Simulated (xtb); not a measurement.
# GFN2-xTB run of GaAsNH5 (SMILES N[AsH][GaH2])

Aim: the electronic atomisation energy of GaAsNH5 at GFN2-xTB, from 5 runs. 

The calculation is run with xtb 6.7.1.

## 1. The system as given

GaAsNH5: 8 atoms, total charge 0, spin state singlet. SMILES: `N[AsH][GaH2]`. The shape comes from GFN2-xTB, which is rough for such elements, and wasn't checked as a minimum. This is one conformer, not always the lowest.

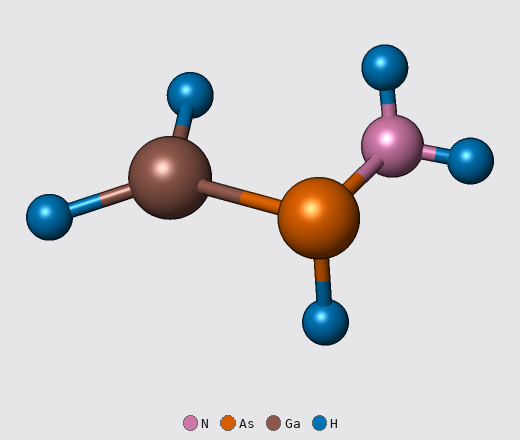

Viewed from a chosen angle; nitrogen pink, arsenic orange, gallium brown, hydrogen blue.

## 2. Energy and forces at GFN2-xTB

File .CHRG:

```
0
```

File .UHF:

```
0
```

File geom.xyz:

```xyz
8

N     -0.124550     1.164050    -0.759600
As    -1.435940     0.057890     0.009060
Ga     0.512940    -1.311240     0.562260
H      0.130150     0.798780    -1.674840
H     -0.455850     2.112590    -0.917350
H     -1.283700     0.681900     1.387040
H      1.906220    -0.912070    -0.142410
H      0.750730    -2.591900     1.535850
```

Started as:

```
$ xtb geom.xyz --gfn 2 --grad > run.log
```

The log of the run:

```text
* xtb version 6.7.1
[...]
          :  # basis functions                  29          :
[...]
          :  # electrons                        18          :
[...]
          :  Hamiltonian                  GFN2-xTB          :
[...]
          :  net charge                          0          :
          :  unpaired electrons                  0          :
[...]
   *** convergence criteria satisfied after 12 iterations ***
[...]
         ::                     SUMMARY                     ::
         :::::::::::::::::::::::::::::::::::::::::::::::::::::
         :: total energy              -9.001323186844 Eh    ::
         :: gradient norm              0.000407535335 Eh/a0 ::
         :: HOMO-LUMO gap              3.955327724372 eV    ::
         ::.................................................::
         :: SCC energy                -9.051925711152 Eh    ::
         :: -> isotropic ES            0.021734805628 Eh    ::
         :: -> anisotropic ES          0.003062516627 Eh    ::
         :: -> anisotropic XC          0.003041977036 Eh    ::
         :: -> dispersion             -0.004773990371 Eh    ::
         :: repulsion energy           0.050602524308 Eh    ::
         :: add. restraining           0.000000000000 Eh    ::
         :: total charge               0.000000000000 e     ::
         :::::::::::::::::::::::::::::::::::::::::::::::::::::
[...]
         9        2.0000           -0.3655254              -9.9465 (HOMO)
        10                         -0.2201698              -5.9911 (LUMO)
[...]
     #   Z          covCN         q      C6AA      α(0)
     1   7 N        2.598    -0.345    28.884     7.982
     2  33 As       2.743     0.131   210.833    26.623
     3  31 Ga       2.691     0.168   214.464    32.841
     4   1 H        0.866     0.167     1.290     1.779
     5   1 H        0.863     0.161     1.327     1.805
     6   1 H        0.969    -0.015     3.324     2.849
     7   1 H        0.884    -0.135     6.993     4.139
     8   1 H        0.876    -0.132     6.867     4.103
[...]
molecular dipole:
                 x           y           z       tot (Debye)
 q only:       -0.846       0.596      -0.519
   full:       -0.644       0.757      -0.611       2.965
molecular quadrupole (traceless):
[...]
          | TOTAL ENERGY               -9.001323186844 Eh   |
          | GRADIENT NORM               0.000407535335 Eh/α |
          | HOMO-LUMO GAP               3.955327724372 eV   |
           -------------------------------------------------
[...]
```

Standard error:

```text
normal termination of xtb
```

Wall time 0.047 s (1 thread of Intel Xeon Platinum 8488C (Sapphire Rapids), shared host).

## 3. The As atom: the energy at GFN2-xTB

File xcontrol:

```
$chrg 0
$spin 3
$end
```

File coord:

```
$coord angs
     0.0000000     0.0000000     0.0000000  As
$end
```

Run the same way, it converges to -2.23580 Eh (log not shown).

## 4. The Ga atom: the energy at GFN2-xTB

File detailed.inp:

```
$chrg 0
$spin 1
$end
```

File coord:

```
$coord
      0.000000000000      0.000000000000      0.000000000000  ga
$end
```

Started as:

```
$ xtb coord --json --input detailed.inp --sp > xtb.out 2> xtb.err
```

The log of the run:

```text
* xtb version 6.7.1
[...]
          :  # basis functions                  10          :
[...]
          :  # electrons                         3          :
[...]
          :  Hamiltonian                  GFN2-xTB          :
[...]
          :  net charge                          0          :
          :  unpaired electrons                  1          :
[...]
   *** convergence criteria satisfied after 3 iterations ***
[...]
         ::                     SUMMARY                     ::
         :::::::::::::::::::::::::::::::::::::::::::::::::::::
         :: total energy              -1.081111835714 Eh    ::
         :: gradient norm              0.000000000000 Eh/a0 ::
         :: HOMO-LUMO gap              0.000000000000 eV    ::
         ::.................................................::
         :: SCC energy                -1.081111835714 Eh    ::
         :: -> isotropic ES            0.000000000000 Eh    ::
         :: -> anisotropic ES          0.000000000000 Eh    ::
         :: -> anisotropic XC          0.000000000000 Eh    ::
         :: -> dispersion              0.000000000000 Eh    ::
         :: repulsion energy           0.000000000000 Eh    ::
         :: add. restraining           0.000000000000 Eh    ::
         :: total charge              -0.000000000000 e     ::
         :::::::::::::::::::::::::::::::::::::::::::::::::::::
[...]
         2        0.3333           -0.1642648              -4.4699 (HOMO)
         3        0.3333           -0.1642648              -4.4699 (LUMO)
[...]
     #   Z          covCN         q      C6AA      α(0)
     1  31 ga       0.000    -0.000   493.372    56.251
 Mol. C6AA /au·bohr⁶  :        493.371581
 Mol. C8AA /au·bohr⁸  :      55463.931982
 Mol. α(0) /au        :         56.251410
[...]
molecular dipole:
                 x           y           z       tot (Debye)
 q only:        0.000       0.000       0.000
   full:        0.000       0.000       0.000       0.000
molecular quadrupole (traceless):
[...]
          | TOTAL ENERGY               -1.081111835714 Eh   |
          | GRADIENT NORM               0.000000000000 Eh/α |
          | HOMO-LUMO GAP               0.000000000000 eV   |
           -------------------------------------------------
[...]
```

Standard error:

```text
normal termination of xtb
```

Wall time 0.039 s (1 thread of Intel Xeon Platinum 8488C (Sapphire Rapids), shared host).

## 5. The H atom: a single-point energy at GFN2-xTB

File input.xyz:

```xyz
1

H      0.00000     0.00000     0.00000
```

Run the same way, it converges to -0.39348 Eh (log not shown).

## 6. The N atom: a single-point energy at GFN2-xTB

File geom.xyz:

```xyz
1
N
N      0.00000     0.00000     0.00000
```

Run the same way, it converges to -2.60582 Eh (log not shown).

## 7. Outcome

Level: GFN2-xTB.

```
                                quantity          value
                  molecule: total energy    -9.00132 Eh
                 molecule: dipole moment         2.96 D
                   molecule: HOMO energy       -9.95 eV
                   molecule: LUMO energy       -5.99 eV
                 molecule: HOMO–LUMO gap        3.96 eV
             molecule: dispersion energy  -12.53 kJ/mol
      molecule: largest force on an atom     0.013 eV/Å
molecule: mean polarisability (D4 model)     82.1 bohr³
                   As atom: total energy    -2.23580 Eh
                  As atom: dipole moment         0.00 D
    As atom: HOMO energy (partly filled)       -8.09 eV
                    As atom: LUMO energy        1.32 eV
 As atom: mean polarisability (D4 model)     31.0 bohr³
                   Ga atom: total energy    -1.08111 Eh
                  Ga atom: dipole moment         0.00 D
    Ga atom: HOMO energy (partly filled)       -4.47 eV
                    Ga atom: LUMO energy       -4.47 eV
 Ga atom: mean polarisability (D4 model)     56.3 bohr³
                    H atom: total energy    -0.39348 Eh
                   H atom: dipole moment         0.00 D
     H atom: HOMO energy (partly filled)      -10.71 eV
  H atom: mean polarisability (D4 model)      5.0 bohr³
                    N atom: total energy    -2.60582 Eh
                   N atom: dipole moment         0.00 D
     N atom: HOMO energy (partly filled)      -12.67 eV
  N atom: mean polarisability (D4 model)      7.5 bohr³
           electronic atomisation energy      30.237 eV
```

**Reading.** The method runs without spin polarisation, so open shells lack the exchange term that lowers high spin: such energies come out too high. Taking the molecule apart into free atoms costs 30.24 eV (2917 kJ/mol), before zero-point energy and without spin-orbit coupling. Tight-binding and semi-empirical models aren't fitted to free atoms, so this value can be far from the true one.
